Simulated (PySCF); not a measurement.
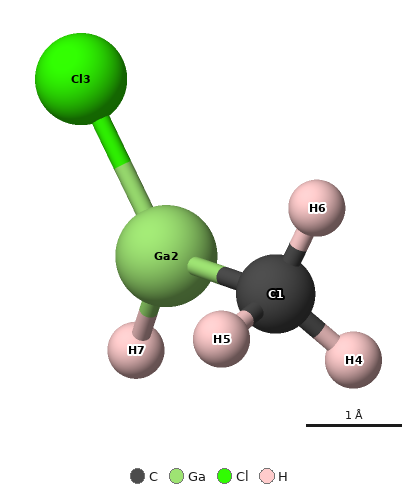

*The input geometry (ball-and-stick view, seen at a tilt; atoms are numbered from 1 in the order of the input). Sticks mark near contacts.*

Run report: CH4ClGa, geometry relaxation

The run: geometry relaxation of CH4ClGa, SMILES [CH3][GaH][Cl]. Method and program: PBE0-D3(BJ)/def2-SVP geometry optimisation, gas phase (PySCF 2.14.0).

### Input file
```
{"job": {"xc": "PBE0", "basis": "def2-SVP", "d3": "d3bj", "grid": 1, "shake": 0.01, "kind": "geom"}, "charge": 0, "multiplicity": 1}
C     -0.941330    -0.203800    -0.137400
Ga     0.973610     0.347550     0.127830
Cl     2.433410    -1.117190     0.292490
H     -1.484160     0.544160    -0.747460
H     -1.471780    -0.282870     0.811270
H     -0.990090    -1.150200    -0.636800
H      1.514280     1.833260     0.240150
```

The first line tells a small driver script what to run in PySCF; the rest is the geometry in Å.

Machine: 1 CPU thread, shared host.

Launch command:
```bash
OMP_NUM_THREADS=1 python <driver script> task.json out
```

### Output
```
step   0  E = -2424.74315749  max force = 0.034340
step   1  E = -2424.74651835  max force = 0.012877
step   2  E = -2424.74741416  max force = 0.005270
step   3  E = -2424.74757753  max force = 0.002403
step   4  E = -2424.74759300  max force = 0.000513
step   5  E = -2424.74760162  max force = 0.000284
optimisation converged
```

### Trajectory as extended XYZ (Å, eV, eV/Å), 6 frames, from step=0 to step=5
```
7
Properties=species:S:1:pos:R:3:forces:R:3 step=0 energy=-65980.62206
C    -0.9413   -0.2038   -0.1374    0.6876   1.2144  -0.0367
Ga    0.9736    0.3476    0.1278   -1.7658   1.2895  -0.1218
Cl    2.4334   -1.1172    0.2925    1.0673  -1.1572   0.0636
H    -1.4842    0.5442   -0.7475    0.1965  -0.0905   0.1187
H    -1.4718   -0.2829    0.8113   -0.0691  -0.0427   0.4314
H    -0.9901   -1.1502   -0.6368   -0.0299  -0.9628  -0.4351
H     1.5143    1.8333    0.2402   -0.0865  -0.2507  -0.0200
7
Properties=species:S:1:pos:R:3:forces:R:3 step=1 energy=-65980.71351
C    -0.8904   -0.2687    0.0626   -0.2345  -0.1884  -0.3331
Ga    0.8667    0.5366   -0.1298    0.3639  -0.6622   0.2718
Cl    2.4481   -0.9942   -0.0520   -0.2638   0.4033  -0.0973
H    -1.6634    0.3479   -0.4057   -0.1697   0.1613  -0.0974
H    -1.1730   -0.3845    1.1168    0.1230  -0.0295   0.1799
H    -0.9172   -1.2662   -0.4132    0.1063   0.1457   0.1477
H     1.3659    1.9965   -0.2301    0.0747   0.1697  -0.0716
7
Properties=species:S:1:pos:R:3:forces:R:3 step=2 energy=-65980.73789
C    -0.9190   -0.2677    0.0635   -0.0936  -0.0527  -0.0985
Ga    0.8759    0.4778   -0.0967    0.2362  -0.0883  -0.0056
Cl    2.5442   -0.9325   -0.1009   -0.2710   0.0949   0.0120
H    -1.6762    0.3713   -0.4189    0.0920   0.0103   0.0250
H    -1.1945   -0.3693    1.1254    0.0492  -0.0029   0.0218
H    -0.9529   -1.2677   -0.3934    0.0032  -0.0060   0.0373
H     1.3590    1.9555   -0.2302   -0.0161   0.0447   0.0080
7
Properties=species:S:1:pos:R:3:forces:R:3 step=3 energy=-65980.74233
C    -0.9130   -0.2661    0.0597   -0.0775   0.0601  -0.0183
Ga    0.8763    0.4937   -0.0941    0.1236  -0.0265  -0.0450
Cl    2.4842   -0.9675   -0.1003   -0.0892   0.0587   0.0136
H    -1.6714    0.3718   -0.4216    0.0468  -0.0309   0.0432
H    -1.1767   -0.3687    1.1255    0.0127   0.0101  -0.0163
H    -0.9366   -1.2679   -0.3912    0.0120  -0.0208  -0.0032
H     1.3739    1.9720   -0.2293   -0.0285  -0.0507   0.0260
7
Properties=species:S:1:pos:R:3:forces:R:3 step=4 energy=-65980.74275
C    -0.9132   -0.2616    0.0562   -0.0039   0.0192  -0.0043
Ga    0.8788    0.4921   -0.1011    0.0258  -0.0264  -0.0070
Cl    2.4684   -0.9793   -0.0939   -0.0080   0.0080  -0.0004
H    -1.6709    0.3779   -0.4186   -0.0101  -0.0029   0.0062
H    -1.1682   -0.3631    1.1238    0.0028   0.0050  -0.0004
H    -0.9379   -1.2646   -0.3930   -0.0035  -0.0038  -0.0025
H     1.3796    1.9660   -0.2248   -0.0031   0.0008   0.0086
7
Properties=species:S:1:pos:R:3:forces:R:3 step=5 energy=-65980.74299
C    -0.9145   -0.2583    0.0549    0.0146   0.0023  -0.0048
Ga    0.8814    0.4869   -0.1040   -0.0062  -0.0020   0.0029
Cl    2.4676   -0.9853   -0.0940    0.0067  -0.0103  -0.0041
H    -1.6720    0.3836   -0.4166   -0.0084   0.0026  -0.0004
H    -1.1655   -0.3584    1.1235    0.0003   0.0022   0.0034
H    -0.9443   -1.2617   -0.3934   -0.0080   0.0021  -0.0003
H     1.3839    1.9607   -0.2217    0.0010   0.0031   0.0033
```

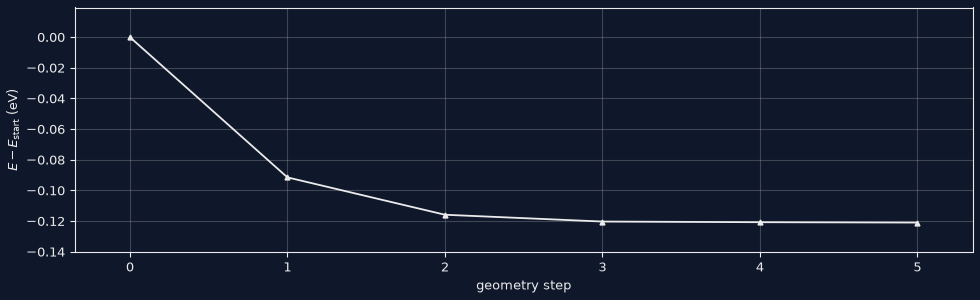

*Progress of the relaxation, step by step (steps are counted from 0).*

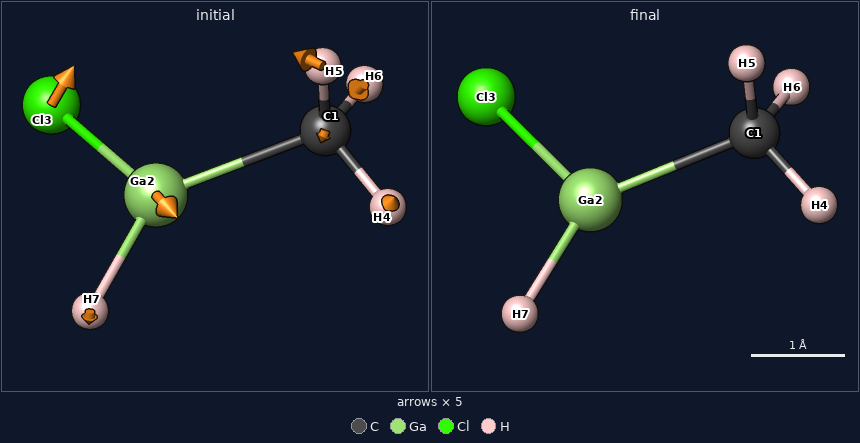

*Before (left) and after (right) the relaxation, at one scale (ball-and-stick view, seen at a tilt). The orange arrows give the displacements, magnified 5 times.*

The energy falls by 0.121 eV in 5 geometry steps. The largest force component goes from 1.8 to 0.015 eV/Å. Cl3 moves most after the best rigid fit: 0.11 Å. By element the largest moves are Cl 0.11 Å, Ga 0.09 Å, H 0.09 Å, C 0.03 Å. Distances before and after: Ga2–Cl3 2.075 → 2.164 Å, C1–Ga2 2.010 → 1.951 Å, C1–H6 1.071 → 1.099 Å, Ga2–H7 1.585 → 1.561 Å. Among the angles that change: C1–Ga2–H7 126.3° → 131.5°, C1–Ga2–Cl3 119.2° → 114.5°, Ga2–C1–H5 111.6° → 108.9°. (Atoms are counted from 1 in the order of the input.)

### Results in brief

| quantity | value |
| --- | --- |
| outcome | converged |
| total energy | −2424.747602 hartree |
| dipole moment | 2.46 D |
| point group | C1 |
| wall time | 12 s |
| peak memory | 0.36 GiB |

Hardware: one thread of Arm Neoverse V2. The machine was shared with other jobs.
